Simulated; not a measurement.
# YF3 (Pnma):V_Y, thermodynamic levels from a 64-atom cell

Wanted: the transition levels of a vacancy in YF3 (Pnma), from a cell of 64 host atoms with 1 Y taken out.

Program: an electronic-structure code. Level of theory: place-levels on PBEsol runs: charge-transition levels and formation energies with image-charge correction and potential alignment at the atomic sites. Results are calculated unless marked as measured.

## Step 1: The starting structure

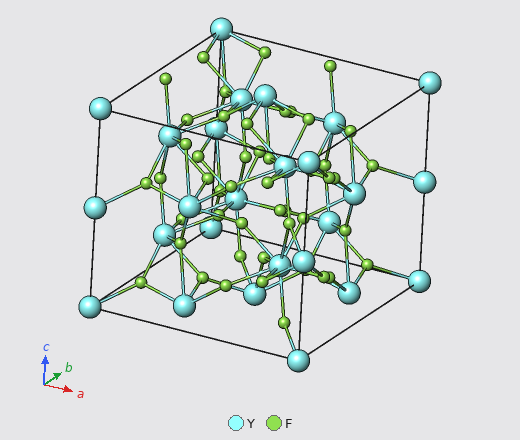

Start, viewed from a free direction; yttrium teal, fluorine green. Bonds to atoms that aren't drawn are left out. Some periodic images of atoms are drawn too.

The cell holds 63 atoms: 15 Y and 48 F. Cell: a = 9.320 Å, b = 9.320 Å, c = 8.738 Å, α = 90.0°, β = 90.0°, γ = 85.6°. It derives from YF3 (space group Pnma). Nearest the centre at fractional (0.560, 0.690, 0.719): F53 at 2.28 Å, F41 at 2.28 Å, F57 at 2.28 Å, F44 at 2.28 Å, F61 at 2.28 Å, F48 at 2.29 Å, F46 at 2.30 Å, F63 at 2.30 Å.

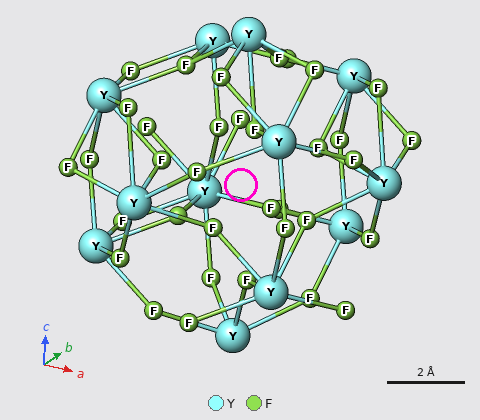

The atoms within 5 Å of the centre. A ring marks the centre wherever it is empty.

Coordinates:

```xyz
63
Lattice="6.3310 6.8394 0.0000 -6.3310 6.8394 0.0000 0.0000 0.0000 8.7381" Properties=species:S:1:pos:R:3 pbc="T T T"
Y    -2.3368    5.1295    4.1010
Y     3.9943    5.1295    4.1010
Y    -0.8287    1.7098    1.9165
Y    -0.8287    8.5492    1.9165
Y     0.8287    5.1295    2.4525
Y     0.8287   11.9689    2.4525
Y    -3.9943    8.5492    0.2680
Y     2.3368    8.5492    0.2680
F     1.0450    2.9878    1.6515
F     1.0450    9.8272    1.6515
F     2.1205    3.8515    3.8360
F     2.1205   10.6909    3.8360
F    -2.1205    7.2712    0.5330
F     4.2105    7.2712    0.5330
F    -1.0450    6.4075    2.7175
F     5.2860    6.4075    2.7175
F    -3.0192    8.5492    2.5753
F     3.3118    8.5492    2.5753
F    -0.1463    5.1295    0.3908
F    -0.1463   11.9689    0.3908
F     0.1463    1.7098    3.9782
F     0.1463    8.5492    3.9782
F    -3.3118    5.1295    1.7937
F     3.0192    5.1295    1.7937
F    -5.2860    7.2712    1.6515
F     1.0450    7.2712    1.6515
F    -4.2105    6.4075    3.8360
F     2.1205    6.4075    3.8360
F    -2.1205    2.9878    0.5330
F    -2.1205    9.8272    0.5330
F    -1.0450    3.8515    2.7175
F    -1.0450   10.6909    2.7175
Y    -2.3368    5.1295    8.4700
Y     3.9943    5.1295    8.4700
Y    -0.8287    1.7098    6.2855
Y     0.8287    5.1295    6.8216
Y     0.8287   11.9689    6.8216
Y    -3.9943    8.5492    4.6370
Y     2.3368    8.5492    4.6370
F     1.0450    2.9878    6.0206
F     1.0450    9.8272    6.0206
F     2.1205    3.8515    8.2051
F     2.1205   10.6909    8.2051
F    -2.1205    7.2712    4.9020
F     4.2105    7.2712    4.9020
F    -1.0450    6.4075    7.0865
F     5.2860    6.4075    7.0865
F    -3.0192    8.5492    6.9444
F     3.3118    8.5492    6.9444
F    -0.1463    5.1295    4.7598
F    -0.1463   11.9689    4.7598
F     0.1463    1.7098    8.3472
F     0.1463    8.5492    8.3472
F    -3.3118    5.1295    6.1627
F     3.0192    5.1295    6.1627
F    -5.2860    7.2712    6.0206
F     1.0450    7.2712    6.0206
F    -4.2105    6.4075    8.2051
F     2.1205    6.4075    8.2051
F    -2.1205    2.9878    4.9020
F    -2.1205    9.8272    4.9020
F    -1.0450    3.8515    7.0865
F    -1.0450   10.6909    7.0865
```

Known beforehand: the electronic dielectric constant, (2.82, 2.74, 2.68), and the static one, (10.04, 9.91, 15.72), from a response run on this crystal (DFPT, PBEsol) at that run's own cell.

The cell's shortest repeat is 8.7 Å.

## Step 2: Charge states

A transition level is the Fermi level at which two charge states cost the same, so each charge needs its own total energy, at its own relaxed structure.

Random displacements of about 0.05 Å break the site symmetry at the start, so that the relaxation can reach a distorted minimum if there is one. Forces are taken at one point at (¼, ¼, ¼). The cell holds 3 electrons more than the neutral one, with a uniform background that keeps it neutral on the whole.

The sampling was tested on the host first: at the k-points planned (1x1x1 shifted 0.25 0.25 0.25) its energy lies 0.000 eV an atom from the dense-mesh value, under the bound of 0.02 eV set for this test; that bounds the host's error, not the defect's.

One state's input; the others differ in charge, spin, start and seed, and in occupations where the table says so.

qm3.relax/input.yaml

```yaml
crystal:
  lattice:
    - [6.33103595, 6.83936158, 0.0]
    - [-6.33103595, 6.83936158, 0.0]
    - [0.0, 0.0, 4.36903083]
  atoms:
    - { symbol: "Y", position: [0.19045052, 0.55954948, 0.93865484] }
    - { symbol: "Y", position: [0.69045052, 0.05954948, 0.93865484] }
    - { symbol: "Y", position: [0.05954948, 0.19045052, 0.43865484] }
    - { symbol: "Y", position: [0.55954948, 0.69045052, 0.43865484] }
    - { symbol: "Y", position: [0.44045052, 0.30954948, 0.56134516] }
    - { symbol: "Y", position: [0.94045052, 0.80954948, 0.56134516] }
    - { symbol: "Y", position: [0.30954948, 0.94045052, 0.06134516] }
    - { symbol: "Y", position: [0.80954948, 0.44045052, 0.06134516] }
    - { symbol: F, position: [0.30095837, 0.13589913, 0.3780092] }
    - { symbol: F, position: [0.80095837, 0.63589913, 0.3780092] }
    - { symbol: F, position: [0.44904163, 0.11410087, 0.8780092] }
    - { symbol: F, position: [0.94904163, 0.61410087, 0.8780092] }
    - { symbol: F, position: [0.36410087, 0.69904163, 0.1219908] }
    - { symbol: F, position: [0.86410087, 0.19904163, 0.1219908] }
    - { symbol: F, position: [0.38589913, 0.55095837, 0.6219908] }
    - { symbol: F, position: [0.88589913, 0.05095837, 0.6219908] }
    - { symbol: F, position: [0.38655222, 0.86344778, 0.58945129] }
    - { symbol: F, position: [0.88655222, 0.36344778, 0.58945129] }
    - { symbol: F, position: [0.36344778, 0.38655222, 0.08945129] }
    - { symbol: F, position: [0.86344778, 0.88655222, 0.08945129] }
    - { symbol: F, position: [0.13655222, 0.11344778, 0.91054871] }
    - { symbol: F, position: [0.63655222, 0.61344778, 0.91054871] }
    - { symbol: F, position: [0.11344778, 0.63655222, 0.41054871] }
    - { symbol: F, position: [0.61344778, 0.13655222, 0.41054871] }
    - { symbol: F, position: [0.11410087, 0.94904163, 0.3780092] }
    - { symbol: F, position: [0.61410087, 0.44904163, 0.3780092] }
    - { symbol: F, position: [0.13589913, 0.80095837, 0.8780092] }
    - { symbol: F, position: [0.63589913, 0.30095837, 0.8780092] }
    - { symbol: F, position: [0.05095837, 0.38589913, 0.1219908] }
    - { symbol: F, position: [0.55095837, 0.88589913, 0.1219908] }
    - { symbol: F, position: [0.19904163, 0.36410087, 0.6219908] }
    - { symbol: F, position: [0.69904163, 0.86410087, 0.6219908] }
  supercell: [1, 1, 2]
  defects: [{ vacancy: 35 }]
total_charge: -3
basis:
  ecutwfc: 420
  xc_grid: 2
hamiltonian:
  xc: pbesol
kpoints:
  mp_grid: { grid: [1, 1, 1], shift: [0.25, 0.25, 0.25] }
scf:
  occupations: { method: fixed }
  max_iter: 100
output:
  forces: true
  charged_corrections: { epsilon: [2.82, 2.74, 2.68], static_epsilon: [10.04, 9.91, 15.72] }
relax:
  f_tol: 0.02
  max_steps: 80
  random_displacement: { amplitude: 0.05, seed: 768 }
checkpoint:
  write: "../qm3.relax.run"
  compress: false
  write_wavefunctions: true
  write_every: 100000
```

Launch:

```bash
$ dft run input.yaml --threads 8 --pin off --max-ram 14131MiB --backend cpu --events-out ev --progress --plain --runs-dir out
```

Defect states can disperse in a cell of this size, so the energy is taken again at a 2×2×2 shifted mesh, on the relaxed structure.

The run of this state that the levels use, under PBEsol:

qm3.point/input.yaml

```yaml
crystal:
  checkpoint: "../qm3.relax.run"
  host: checkpoint
total_charge: -3
basis:
  ecutwfc: 420
  xc_grid: 2
hamiltonian:
  xc: pbesol
kpoints:
  mp_grid: { grid: [2, 2, 2], shift: [0.5, 0.5, 0.5] }
scf:
  occupations: { method: fermi_dirac, width: 0.01 }
  max_iter: 100
output:
  forces: true
  eigenvalues: true
  charged_corrections:
    epsilon: [2.82, 2.74, 2.68]
    static_epsilon: [10.04, 9.91, 15.72]
    defect_position: [0.559549, 0.690451, 0.719327]
  eigenstates: { localisation: true }
  populations: true
checkpoint:
  read: "../qm3.relax.run"
  write: "../qm3.point.run"
  compress: false
  write_wavefunctions: false
  write_every: 100000
```

Relaxations under PBEsol at one point at (¼, ¼, ¼); times on 8 threads of Arm Neoverse V1, shared host:

```csv
charge,moment (μB),occupations,outcome,steps,largest displacement against the far atoms (Å),time
−3,0,fixed,converged,4,0.31,29 s
−2,1,fixed,converged,7,0.30,2.9 min
−1,0,fixed,not converged,-,-,35 s
−1,0,fermi-dirac,converged,6,0.30,81 s
−1,2,fixed,converged,8,0.29,4.3 min
0,1,fixed,converged,14,0.53,5.6 min
0,3,fixed,not converged,-,-,82 s
0,3,fermi-dirac,converged,12,0.53,5 min
+1,0,fixed,not converged,-,-,36 s
+1,0,fermi-dirac,converged,6,0.30,93 s
+1,2,fixed,converged,11,0.49,5.4 min
```

Single points under PBEsol at a 2×2×2 shifted mesh; times on 8 threads of Arm Neoverse V1, shared host:

```csv
charge,moment (μB),occupations,outcome,time
−3,0,fermi-dirac,converged,34 s
−2,1,fermi-dirac,converged,2.1 min
−1,0,fermi-dirac,converged,70 s
−1,2,fermi-dirac,converged,3.2 min
0,1,fermi-dirac,converged,2.1 min
0,3,fermi-dirac,converged,2.1 min
+1,0,fermi-dirac,converged,72 s
+1,2,fermi-dirac,converged,1.9 min
```

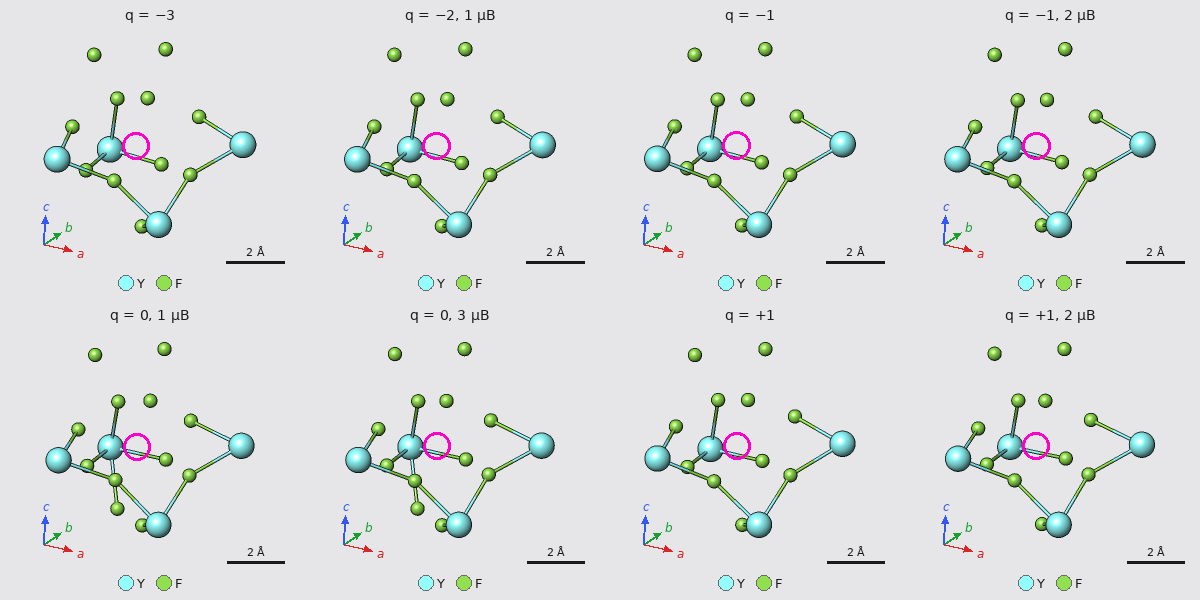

The structures near the centre after relaxation with PBEsol, by charge. A ring marks the centre wherever it is empty. Bonds to atoms that aren't drawn are left out.

Distances (Å) from the ideal centre to the nearest atoms after relaxation with PBEsol:

```csv
charge,moment (μB),1.,2.,3.,4.,5.,6.
−3,0,F 2.38,F 2.39,F 2.43,F 2.44,F 2.47,F 2.47
−2,1,F 2.34,F 2.35,F 2.39,F 2.39,F 2.48,F 2.48
−1,0,F 2.33,F 2.34,F 2.38,F 2.38,F 2.48,F 2.48
−1,2,F 2.30,F 2.32,F 2.35,F 2.36,F 2.47,F 2.47
0,1,F 2.15,F 2.15,F 2.21,F 2.21,F 2.41,F 2.46
0,3,F 2.15,F 2.15,F 2.20,F 2.21,F 2.42,F 2.44
+1,0,F 2.30,F 2.31,F 2.33,F 2.36,F 2.45,F 2.49
+1,2,F 2.14,F 2.15,F 2.21,F 2.21,F 2.42,F 2.42
```

[end of part 1 of 3]

[Logs are printed without paths, hosts, clocks, repeated set-up lines and the standing remarks that a program may print on its own settings, such as how far it seeks lower states.]

[Hosts, paths, dates, database ids (printed as entryN), source tags and the programs' standing remarks are cut or masked in the printed files.]

[Where a table of states has a column of steps, it counts the stored structures, which are thinned; the runs took as many ionic steps or more.]

[A defect's name tells the site on which it was built; relaxed atoms can leave that site.]

[For some hosts the program warned that the k-mesh of the response run may be too coarse for force constants and the static dielectric constant; such warnings are not shown here.]
